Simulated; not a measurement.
**Al3H3SO: geometry optimisation**

Aim: relax Al3H3SO at this level.

Method: RKS PBE0-D4/def2-SVPD; program: unnamed code.

## Step 1: Where the work starts

8 atoms, charge 0, spin multiplicity 1.

Atoms are counted from 1 here; the program's logs count them from 0.

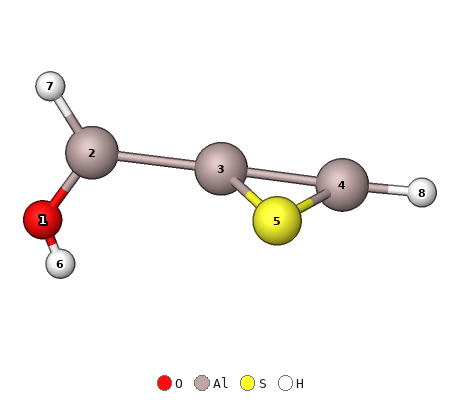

The starting geometry (oxygen red, aluminium light grey, sulfur yellow, hydrogen white); atoms are numbered from 1 in the order of the file.

Coordinates:

```csv
atom,x (Å),y (Å),z (Å)
O1,0.07824,2.90384,0.90109
Al2,0.49405,1.91444,-0.47183
Al3,-0.15107,-0.59339,-0.42241
Al4,-0.83577,-2.92620,-0.36396
S5,1.03531,-2.21443,0.64773
H6,-0.33548,2.56261,1.70760
H7,1.20199,2.71500,-1.65742
H8,-1.39517,-4.41896,-0.39670
```

## Step 2: Relaxation

input.yaml

```yaml
crystal:
  periodic: [false, false, false]
  atoms:
    - { symbol: O, position_ang: [0.078241, 2.903841, 0.901093] }
    - { symbol: Al, position_ang: [0.494049, 1.914436, -0.471827] }
    - { symbol: Al, position_ang: [-0.151066, -0.59339, -0.422409] }
    - { symbol: Al, position_ang: [-0.835766, -2.926203, -0.363958] }
    - { symbol: S, position_ang: [1.035309, -2.214428, 0.647731] }
    - { symbol: H, position_ang: [-0.335483, 2.562609, 1.707598] }
    - { symbol: H, position_ang: [1.201986, 2.714997, -1.657422] }
    - { symbol: H, position_ang: [-1.395172, -4.418964, -0.396704] }
basis:
  gaussian: { orbitals: def2-SVPD }
hamiltonian:
  xc: pbe0
  dispersion: d4
output:
  forces: true
relax:
  f_tol: 0.003
  max_steps: 120
```

Run with:

```bash
$ dft run input.yaml --threads 1 --pin off --max-ram 2560MiB --backend cpu --events-out ev --progress --plain --runs-dir out
```

The program printed:

```text
Warning: RAYON_NUM_THREADS=1 ignored (pool sized by the plan → 1); use --threads N
The last accepted step is kept in <dir> (removed where the run ends without a failure and the disk answers)
Engine: dft, aarch64-unknown-linux-gnu
Functional definition: PBE0
  parameter a = 0.25
  parameter kappa = 0.804
  parameter beta = 0.06672455060314922
  exchange = (1 - a)*pbe_x(kappa = kappa, mu = beta*pi^2/3) + a*exact_x
  correlation = pbe_c(beta = beta)
1415 factors; integrals over basis functions are off by at most 5.5e-4 eV
mean field evaluation 1: about -32691.0209 eV, gradient 6.0e1 eV
mean field evaluation 2: about -32641.6460 eV, gradient 1.5e2 eV
mean field evaluation 4: about -32698.2066 eV, gradient 1.1e1 eV
mean field evaluation 8: about -32698.5666 eV, gradient 1.2e-1 eV
mean field evaluation 16: about -32698.5667 eV, gradient 1.7e-5 eV
mean field -32698.56668223 eV, -1201.6501616874 hartree, gradient 1.7e-5 eV, S^2 0.000000; 0 other end points of the search recorded, 0 dependent functions left out
the calculation of the forces begins
reference -32698.56673297 eV, -1201.6501635519 hartree; 33, 33 occupied and 113, 113 virtual orbitals, 1415 factors
relax step   1: F+E_penalty+E_count = -32698.73492089 eV  Δ(F+E_penalty+E_count) = +0.000e0 eV  max|allowed force component| = 4.642e-1 eV/Å  Δτ_max = 0.0000 Å  (28 SCF iters, accepted)
these checks for a lower state are left out or cut short: starts, cluster_reference, orbital_swaps, neighbouring_geometries, increment
1415 factors; integrals over basis functions are off by at most 5.2e-4 eV
mean field -32698.57916251 eV, -1201.6506203294 hartree, gradient 8.9e-5 eV, S^2 0.000000; 0 other end points of the search recorded, 0 dependent functions left out
the calculation of the forces begins
reference -32698.57921312 eV, -1201.6506221892 hartree; 33, 33 occupied and 113, 113 virtual orbitals, 1415 factors
relax step   2: F+E_penalty+E_count = -32698.74823754 eV  Δ(F+E_penalty+E_count) = -1.332e-2 eV  max|allowed force component| = 2.128e-1 eV/Å  Δτ_max = 0.0315 Å  (28 SCF iters, accepted)
these checks for a lower state are left out or cut short: starts, cluster_reference, orbital_swaps, neighbouring_geometries, increment
1415 factors; integrals over basis functions are off by at most 5.1e-4 eV
mean field -32698.57918005 eV, -1201.6506209738 hartree, gradient 1.6e-5 eV, S^2 0.000000; 0 other end points of the search recorded, 0 dependent functions left out
the calculation of the forces begins
reference -32698.57923065 eV, -1201.6506228334 hartree; 33, 33 occupied and 113, 113 virtual orbitals, 1415 factors
relax step   3: F+E_penalty+E_count = -32698.74852883 eV  Δ(F+E_penalty+E_count) = -2.913e-4 eV  max|allowed force component| = 1.465e-1 eV/Å  Δτ_max = 0.0471 Å  (30 SCF iters, accepted)
these checks for a lower state are left out or cut short: starts, cluster_reference, orbital_swaps, neighbouring_geometries, increment
1415 factors; integrals over basis functions are off by at most 5.2e-4 eV
mean field evaluation 32: about -32698.5811 eV, gradient 6.0e-2 eV
mean field -32698.58107371 eV, -1201.6506905644 hartree, gradient 8.6e-5 eV, S^2 0.000000; 0 other end points of the search recorded, 0 dependent functions left out
the calculation of the forces begins
reference -32698.58112432 eV, -1201.6506924243 hartree; 33, 33 occupied and 113, 113 virtual orbitals, 1415 factors
relax step   4: F+E_penalty+E_count = -32698.75025560 eV  Δ(F+E_penalty+E_count) = -1.727e-3 eV  max|allowed force component| = 1.372e-1 eV/Å  Δτ_max = 0.0271 Å  (26 SCF iters, accepted)
these checks for a lower state are left out or cut short: starts, cluster_reference, orbital_swaps, neighbouring_geometries, increment
1415 factors; integrals over basis functions are off by at most 5.2e-4 eV
mean field -32698.58216315 eV, -1201.6507306007 hartree, gradient 8.9e-5 eV, S^2 0.000000; 0 other end points of the search recorded, 0 dependent functions left out
the calculation of the forces begins
reference -32698.58221373 eV, -1201.6507324596 hartree; 33, 33 occupied and 113, 113 virtual orbitals, 1415 factors
relax step   5: F+E_penalty+E_count = -32698.75113607 eV  Δ(F+E_penalty+E_count) = -8.805e-4 eV  max|allowed force component| = 4.743e-2 eV/Å  Δτ_max = 0.0395 Å  (28 SCF iters, accepted)
these checks for a lower state are left out or cut short: starts, cluster_reference, orbital_swaps, neighbouring_geometries, increment
1415 factors; integrals over basis functions are off by at most 5.2e-4 eV
mean field -32698.58246799 eV, -1201.6507418033 hartree, gradient 8.7e-5 eV, S^2 0.000000; 0 other end points of the search recorded, 0 dependent functions left out
the calculation of the forces begins
reference -32698.58251856 eV, -1201.6507436619 hartree; 33, 33 occupied and 113, 113 virtual orbitals, 1415 factors
relax step   6: F+E_penalty+E_count = -32698.75148360 eV  Δ(F+E_penalty+E_count) = -3.475e-4 eV  max|allowed force component| = 2.960e-2 eV/Å  Δτ_max = 0.0076 Å  (30 SCF iters, accepted)
these checks for a lower state are left out or cut short: starts, cluster_reference, orbital_swaps, neighbouring_geometries, increment
1415 factors; integrals over basis functions are off by at most 5.2e-4 eV
mean field -32698.58256776 eV, -1201.6507454697 hartree, gradient 8.8e-5 eV, S^2 0.000000; 0 other end points of the search recorded, 0 dependent functions left out
the calculation of the forces begins
reference -32698.58261832 eV, -1201.6507473280 hartree; 33, 33 occupied and 113, 113 virtual orbitals, 1415 factors
relax step   7: F+E_penalty+E_count = -32698.75158865 eV  Δ(F+E_penalty+E_count) = -1.051e-4 eV  max|allowed force component| = 4.253e-3 eV/Å  Δτ_max = 0.0096 Å  (28 SCF iters, accepted)
these checks for a lower state are left out or cut short: starts, cluster_reference, orbital_swaps, neighbouring_geometries, increment
1415 factors; integrals over basis functions are off by at most 5.2e-4 eV
mean field -32698.58259049 eV, -1201.6507463051 hartree, gradient 8.7e-5 eV, S^2 0.000000; 0 other end points of the search recorded, 0 dependent functions left out
the calculation of the forces begins
reference -32698.58264105 eV, -1201.6507481634 hartree; 33, 33 occupied and 113, 113 virtual orbitals, 1415 factors
relax step   8: F+E_penalty+E_count = -32698.75159333 eV  Δ(F+E_penalty+E_count) = -4.683e-6 eV  max|allowed force component| = 5.768e-3 eV/Å  Δτ_max = 0.0044 Å  (30 SCF iters, accepted)
these checks for a lower state are left out or cut short: starts, cluster_reference, orbital_swaps, neighbouring_geometries, increment
1415 factors; integrals over basis functions are off by at most 5.2e-4 eV
mean field -32698.58261789 eV, -1201.6507473120 hartree, gradient 2.0e-5 eV, S^2 0.000000; 0 other end points of the search recorded, 0 dependent functions left out
the calculation of the forces begins
reference -32698.58266845 eV, -1201.6507491703 hartree; 33, 33 occupied and 113, 113 virtual orbitals, 1415 factors
relax step   9: F+E_penalty+E_count = -32698.75160112 eV  Δ(F+E_penalty+E_count) = -7.785e-6 eV  max|allowed force component| = 2.930e-3 eV/Å  Δτ_max = 0.0037 Å  (24 SCF iters, accepted)
1415 factors; integrals over basis functions are off by at most 5.2e-4 eV
mean field evaluation 64: about -32646.8064 eV, gradient 1.5e2 eV
mean field -32698.58261789 eV, -1201.6507473120 hartree, gradient 2.0e-5 eV, S^2 0.000000; 1 other end points of the search recorded, 0 dependent functions left out
the calculation of the forces begins
reference -32698.58266845 eV, -1201.6507491703 hartree; 33, 33 occupied and 113, 113 virtual orbitals, 1415 factors
Total energy: -32698.75165168 eV, -1201.6569591895 hartree
Atom 0 at     0.079815     2.890774     0.892815 Å, force    -0.000296     0.002166     0.000923 eV/Å
Atom 1 at     0.480034     1.904979    -0.461862 Å, force     0.000600     0.000382     0.001176 eV/Å
Atom 2 at    -0.145494    -0.599194    -0.402672 Å, force     0.000728    -0.002085     0.000354 eV/Å
Atom 3 at    -0.820995    -2.918597    -0.365086 Å, force    -0.001972    -0.002930    -0.000803 eV/Å
Atom 4 at     1.025050    -2.211648     0.649500 Å, force     0.001110     0.002508     0.000664 eV/Å
Atom 5 at    -0.323065     2.596339     1.709702 Å, force     0.000475    -0.000958    -0.001036 eV/Å
Atom 6 at     1.183731     2.675808    -1.655596 Å, force    -0.000572    -0.000584    -0.000638 eV/Å
Atom 7 at    -1.386978    -4.395563    -0.422700 Å, force    -0.000073     0.001500    -0.000641 eV/Å
Dipole moment:    -0.377750    -0.008287    -0.123244 e Å
```

Wall time 92 s (1 thread of Arm Neoverse V1, shared host); peak memory 0.38 GiB.

Step by step:

```csv
step,energy from step 1 (eV),largest force component (eV/Å)
1,0.0000,0.4642
2,-0.0133,0.2128
3,-0.0136,0.1465
4,-0.0153,0.1372
5,-0.0162,0.0474
6,-0.0166,0.0296
7,-0.0167,0.0043
8,-0.0167,0.0058
9,-0.0167,0.0029
```

Bond lengths before and after, largest changes first:

```csv
bond,before (Å),after (Å),change (Å)
Al3–S5,2.276,2.253,-0.023
Al4–S5,2.243,2.222,-0.021
O1–Al2,1.743,1.723,-0.020
Al3–Al4,2.432,2.416,-0.016
Al4–H8,1.594,1.583,-0.012
O1–H6,0.969,0.957,-0.011
Al2–H7,1.596,1.586,-0.010
Al2–Al3,2.590,2.582,-0.008
```

## Step 3: Summary of results

```
             quantity      value
        energy gained  0.0167 eV
root mean square move    0.027 Å
        dipole moment     1.91 D
```

In words: Bond lengths: O1–Al2 1.723 Å, O1–H6 0.957 Å, Al2–Al3 2.582 Å, Al2–H7 1.586 Å, Al3–Al4 2.416 Å, Al3–S5 2.253 Å, Al4–S5 2.222 Å, Al4–H8 1.583 Å. Angles: Al2–O1–H6 126.4°, O1–Al2–Al3 118.7°, O1–Al2–H7 114.6°, Al3–Al2–H7 126.6°, Al2–Al3–Al4 177.7°, Al2–Al3–S5 125.4°, Al4–Al3–S5 56.7°, Al3–Al4–S5 58.0°, Al3–Al4–H8 174.4°, S5–Al4–H8 127.6°, Al3–S5–Al4 65.3°. No frequencies were computed here.
